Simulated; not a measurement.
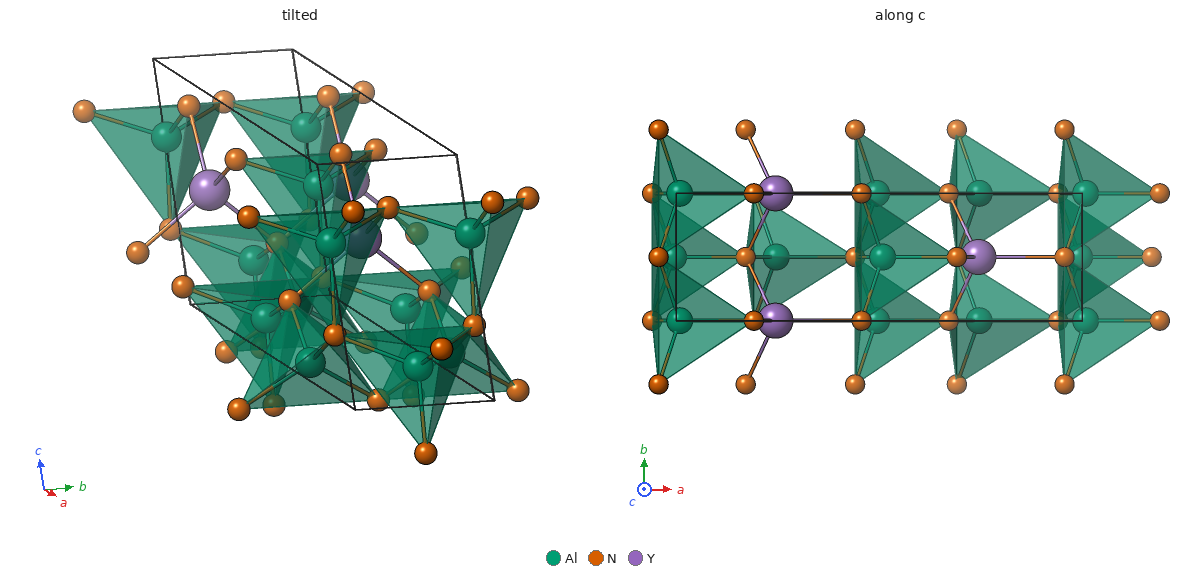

View slightly off an axis and along the c axis, drawn as a polyhedral model. Atoms at the boundary of the conventional unit cell (the box) are drawn once for each face, edge or corner they touch. A few atoms beyond the faces are included.

YAl3N4, space group Cm (No. 8), a = 11.844 Å, b = 3.270 Å, c = 5.734 Å, α = 90.00°, β = 118.33°, γ = 90.00°. The structure comes from a structure type filled with these elements by a generator (whether the compound takes this form wasn't checked). Earlier steps of the study, as a rule a relaxation of our own, may have changed the cell and positions, so they can lie some per cent off the listed ones. It was run through an electronic-structure code as a DFT input.

This one geometry was computed with an electronic-structure code (DFT, plane waves, PAW) at five levels of theory: HSE06, PBE0, r2SCAN, PBE and PBE with spin-orbit coupling. It was relaxed beforehand with r2SCAN.

### Which level gives the highest pressure at this volume, and what does that say about its equilibrium volume?

Highest: PBE (3.2 GPa) and PBE with spin-orbit coupling (3.2 GPa), which points to the largest equilibrium volume. Lowest, with the smallest volume: HSE06 (-0.8 GPa) and PBE0 (-0.8 GPa). Levels within 0.5 GPa of each other can't be told apart.

### How does the band gap change with the level of theory?

PBE with spin-orbit coupling: a gap of 2.49 eV, indirect; PBE: a gap of 2.49 eV, indirect; r2SCAN: a gap of 2.99 eV, indirect; HSE06: a gap of 3.71 eV, indirect; PBE0: a gap of 4.42 eV, indirect.

### Collect the results in a table.

| level | cutoff (eV) | k-mesh of the run's cell | gap (eV) | pressure (GPa) |
| --- | --- | --- | --- | --- |
| HSE06 | 420 | 6×6×4 | 3.71 | -0.8 |
| PBE0 | 420 | 6×6×4 | 4.42 | -0.8 |
| r2SCAN | 500 | 8×8×6 | 2.99 | 0.0 |
| PBE | 420 | 8×8×6 | 2.49 | 3.2 |
| PBE with spin-orbit coupling | 420 | 8×8×6 | 2.49 | 3.2 |

Gaps are taken on the k-mesh, the band path or extra points of each run.

Cost: 5 timed runs behind this (inputs of 8 atoms) needed 4.6 s to 1.8 min of wall time each (median 29 s), on 4 threads of Intel Xeon 6975P-C (Granite Rapids). Among them: PBE band structure, 4.6 s; r2SCAN single point, 8.2 s; PBE0 single point, 1.7 min; HSE06 single point, 1.8 min. Launch command: `dft run input.yaml --threads 4 --pin off --max-ram 6451MiB --backend cpu --events-out ev --progress --plain --runs-dir out`. Each time covers all that its run computed. The hosts were shared with other jobs. The program was a development build.
